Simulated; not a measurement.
**Ca₂Ti: single-point calculation**

- system: Ca₂Ti (P4/nmm, 6 atoms in the cell)
- method: DFT, PBE, plane waves, PAW, no spin polarisation

The structure was made by swapping elements on the sites of another compound; it need not be a known phase. Figures and captions count atoms from 1; the log counts them from 0 in places.

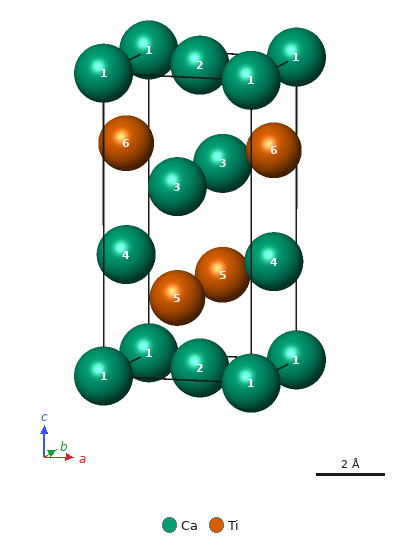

Figure 1. The input geometry (spheres-only view of the cell of the calculation, seen slightly off an axis; atoms are numbered from 1 in the order of the input).

**The input**
```yaml
crystal:
  lattice:
    - [4.5975954496, 0.0, 0.0]
    - [0.0, 4.5975954496, 0.0]
    - [0.0, 0.0, 9.129178423]
  atoms:
    - { symbol: Ca, position: [0.0, 0.0, 0.0] }
    - { symbol: Ca, position: [0.5, 0.5, 0.0] }
    - { symbol: Ca, position: [0.5, 0.0, 0.6372071976] }
    - { symbol: Ca, position: [0.0, 0.5, 0.3627928024] }
    - { symbol: Ti, position: [0.5, 0.0, 0.2695422655] }
    - { symbol: Ti, position: [0.0, 0.5, 0.7304577345] }
basis:
  ecutwfc: 420
kpoints:
  mp_grid: { grid: [8, 8, 4] }
hamiltonian:
  xc: pbe
scf:
  occupations: { method: gaussian, width: 0.1 }
  lower_state_search: standard
output:
  forces: true
  eigenvalues: true
  stress: true
```

Machine: 1 thread of Arm Neoverse V2, 24 GiB of memory available, shared host.

Launched with:
```bash
dft run input.yaml --threads 1 --pin off --max-ram 2560MiB --backend cpu --events-out ev --progress --plain --runs-dir out
```

**The program's output**
```
Engine: dft, aarch64-unknown-linux-gnu
Pseudopotentials: kind: paw
Pseudopotential: Ca, paw, valence charge 10, recommended cutoff 420 eV (normal), Ca.paw
Pseudopotential: Ti, paw, valence charge 12, recommended cutoff 420 eV (normal), Ti.paw
Functional definition: PBE
  parameter kappa = 0.804
  parameter beta = 0.06672455060314922
  exchange = pbe_x(kappa = kappa, mu = beta*pi^2/3)
  correlation = pbe_c(beta = beta)
Crystal: 6 atoms, lattice volume = 192.972 Å³
Basis set: ecut = 420 eV, 3759 PW (Γ), exchange–correlation on 64×64×128 points (8 copies of the dense FFT grid, shifted against one another)
Bands: 39, of which v1, the nominal top of the filled ones, is band 32 counted from 1 (31 counted from 0)
Symmetry: 16 space group operations
Space group: P4/nmm (ITA 129), of the structure as read, at distance tolerance 5.8e-5 Å
k-points: 45 of 256
Non-local potential: Ca, projectors of the file, l = 0: 3, l = 1: 2, l = 2: 2
Non-local potential: Ti, projectors of the file, l = 0: 3, l = 1: 2, l = 2: 3, l = 3: 1
PAW form: soft (Blöchl's): semilocal exchange-correlation on the pseudo side does not see the compensation charge
PAW one-centre angular grid: Ca, 110 points (default); XC on 64 Gauss nodes
PAW one-centre angular grid: Ti, 590 points (default); XC on 64 Gauss nodes
Initial density: superposition of atomic densities (neutral atoms: chi_scale 0, normalization atom), corrected by the library's trained network
Initial wavefunctions: pseudopotential atomic-orbital guess
Functional: x = pbe(κ = 0.804, μ = 0.2195149727645171), c = pbe(β = 0.06672455060314922)
SCF iter   1: F=—  HF=-12262.218620 eV  |F-HF|=—  |Δ(HF+E_count)|=         —  Δρ=7.30e-3  dr2=8.03e-2  ethr=1.77e-3  ⟨swp⟩=7.0  Hψ=7718  notcnv=0
preconditioner: auto → Kerker (q_TF=auto, 2.270 Å⁻¹)  [metal: Δε(μ)=0.011 eV  Ē_g=1.545 eV  σ=0.100 eV  W_gap=0.06  n_scr=38 (ndim 8)  ℏωp=10.7 eV  f_vac=0.000  D(μ)=12.64/eV (n_scr^D=150)]
SCF iter   2: F=—  HF=-12262.209303 eV  |F-HF|=—  |Δ(HF+E_count)|=   9.32e-3  Δρ=2.86e-3  dr2=1.40e-2  ethr=1.26e-4  ⟨swp⟩=1.7  Hψ=2234  notcnv=0
SCF iter   3: F=—  HF=-12262.208895 eV  |F-HF|=—  |Δ(HF+E_count)|=   4.07e-4  Δρ=1.19e-3  dr2=4.01e-3  ethr=2.18e-5  ⟨swp⟩=1.5  Hψ=1785  notcnv=0
SCF iter   4: F=—  HF=-12262.208625 eV  |F-HF|=—  |Δ(HF+E_count)|=   2.70e-4  Δρ=3.94e-4  dr2=5.57e-4  ethr=6.27e-6  ⟨swp⟩=2.0  Hψ=2011  notcnv=0
SCF iter   5: F=—  HF=-12262.208537 eV  |F-HF|=—  |Δ(HF+E_count)|=   8.76e-5  Δρ=2.05e-4  dr2=1.46e-4  ethr=8.70e-7  ⟨swp⟩=2.0  Hψ=2037  notcnv=0
SCF iter   6: F=—  HF=-12262.208528 eV  |F-HF|=—  |Δ(HF+E_count)|=   9.03e-6  Δρ=3.77e-5  dr2=5.26e-6  ethr=2.28e-7  ⟨swp⟩=1.9  Hψ=1969  notcnv=0
SCF iter   7: F=—  HF=-12262.208653 eV  |F-HF|=—  |Δ(HF+E_count)|=   1.25e-4  Δρ=1.01e-5  dr2=2.19e-7  ethr=8.22e-9  ⟨swp⟩=2.0  Hψ=2070  notcnv=0
SCF iter   8: F=-12262.208653 eV  HF=-12262.208653 eV  |F-HF|=3.53e-9  |Δ(HF+E_count)|=   1.78e-9  Δρ=2.40e-6  dr2=1.19e-8  ethr=1.56e-10  ⟨swp⟩=6.1  Hψ=6620  notcnv=0
SCF 1 converged in 8 iterations: F = -12262.208653 eV  dr2 = 1.19e-8
  greatest PAW one-centre occupation: 0.999 electrons in one spin orbital (limit 2), on the Ti atom at site 5 (counted from 0), in its partial waves of l = 0
SCF converged after 8 iterations
Free energy (F): -12262.208653 eV
Harris-Foulkes:  -12262.208653 eV  (|F-HF|=3.53e-9)
Internal energy: -12262.138175 eV  (E = F + TS)
E sigma→0 (E₀):  -12262.173414 eV
Entropy (-TS):   -0.070478 eV (-11.746 meV/atom)
Fermi energy:    6.498859 eV
--- Per-component energies (eV) ---
  E_band       = -1091.776315
  E_kinetic    = 1647.261504
  E_local      = -5514.093646  (includes V_loc(G=0)·N_el)
  E_nonlocal   = 277.988010
  E_hartree    = 2008.784795
  E_xc         = -736.031376
  E_vxc        = -918.030230  (∫ρ·V_xc dr)
  E_paw        = -5530.241477  (= ΣΔE_a)
  E_vpaw       = -602.473014  (= ΣTr[D̂ρ^β])
  E_aug_tail   = 0.000222  (compensation charges beyond the density's cutoff)
  E_ewald      = -4415.806207
  E_smearing   = -0.070478  (= −TS)
  E_closure    = -0.000000  (closes the sum)
  Σ components = -12262.208653   (vs F -12262.208653, Δ=0.00e0)
--- Forces (eV/Å), atoms counted from 1 ---
  atom   1  Ca     0.00000000     0.00000000     0.00000000
  atom   2  Ca     0.00000000     0.00000000    -0.00000000
  atom   3  Ca     0.00000000     0.00000000     0.00223994
  atom   4  Ca     0.00000000     0.00000000    -0.00223994
  atom   5  Ti    -0.00000000     0.00000000     0.00577347
  atom   6  Ti    -0.00000000     0.00000000    -0.00577347
  max |Σ_I F_I| component: 2.71e-19 eV/Å
--- Stress (GPa, compression-positive) ---
        0.009056       0.000000       0.000000
        0.000000       0.009056       0.000000
        0.000000       0.000000      -0.009018
  P = ⅓ Tr σ = 0.0030 GPa (0.030 kbar)
--- Band table (eV; the first three rows and the last of 45) ---
  k-point 0: bands = ["-50.8172", "-50.8172", "-34.6962", "-34.6914", "-34.4465", "-34.3539", "-27.1284", "-27.1284", "-27.1283", "-27.1283", "-26.9861", "-26.9858", "-15.7131", "-15.7124", "-15.7124", "-15.6900", "-15.6873", "-15.6873", "-15.6718", "-15.6718", "-15.4181", "-15.3178", "-15.2989", "-15.2989", "2.2019", "3.8874", "4.3344", "5.7072", "5.8066", "6.1753", "6.2781", "6.6246", "6.7466", "6.7466", "6.7773", "6.7773", "6.8418", "7.5727", "7.8979"]
  k-point 1: bands = ["-50.8172", "-50.8172", "-34.6962", "-34.6914", "-34.4465", "-34.3539", "-27.1284", "-27.1284", "-27.1283", "-27.1283", "-26.9862", "-26.9857", "-15.7155", "-15.7114", "-15.7114", "-15.6899", "-15.6899", "-15.6872", "-15.6703", "-15.6703", "-15.4186", "-15.3178", "-15.2990", "-15.2990", "2.3325", "3.3167", "4.9392", "5.7641", "5.8425", "6.1007", "6.2822", "6.6073", "6.6073", "6.6529", "6.8063", "6.9464", "6.9464", "7.2588", "7.7744"]
  k-point 2: bands = ["-50.8172", "-50.8172", "-34.6962", "-34.6914", "-34.4465", "-34.3539", "-27.1283", "-27.1283", "-27.1283", "-27.1283", "-26.9862", "-26.9857", "-15.7175", "-15.7101", "-15.7101", "-15.6924", "-15.6924", "-15.6847", "-15.6691", "-15.6691", "-15.4192", "-15.3178", "-15.2990", "-15.2990", "2.6606", "2.7782", "5.3840", "5.8536", "5.8750", "5.9726", "6.3234", "6.5499", "6.5499", "6.7181", "6.7340", "6.8942", "7.0352", "7.0352", "7.6677"]
  k-point 44: bands = ["-50.8171", "-50.8171", "-34.6929", "-34.6929", "-34.3993", "-34.3993", "-27.1302", "-27.1302", "-27.1299", "-27.1299", "-26.9859", "-26.9859", "-15.7476", "-15.7476", "-15.7275", "-15.7275", "-15.6950", "-15.6950", "-15.6878", "-15.6878", "-15.3670", "-15.3670", "-15.2595", "-15.2595", "5.1734", "5.1734", "5.6291", "5.6291", "5.8200", "5.8200", "6.0490", "6.0490", "6.8611", "6.8611", "7.0621", "7.0621", "7.1711", "7.1711", "7.3548"]
```

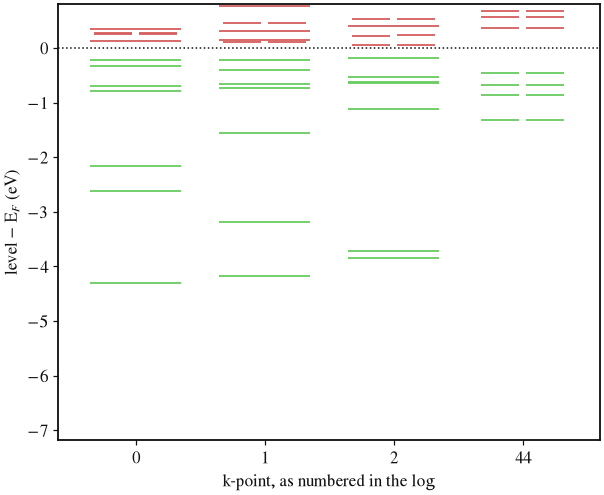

Figure 2. Kohn–Sham levels near the Fermi level (dotted) at the few k-points that the log prints; levels within 0.02 eV of each other stand side by side. The system is metallic on the full mesh.

**Results in brief**

| quantity | value |
| --- | --- |
| outcome | converged |
| space group (tolerance 0.01 Å) | P4/nmm (129) |
| electrons treated | 64 |
| free energy | −12262.2087 eV |
| Fermi energy | 6.499 eV |
| gap on the k-point mesh | none (metallic) |
| pressure | 0.00 GPa |
| largest force (length of the vector) | 0.006 eV/Å |
| wall time | 13 s |
| peak memory | 0.54 GiB |

Settings chosen away from the usual ones: scf.lower_state_search set to standard.
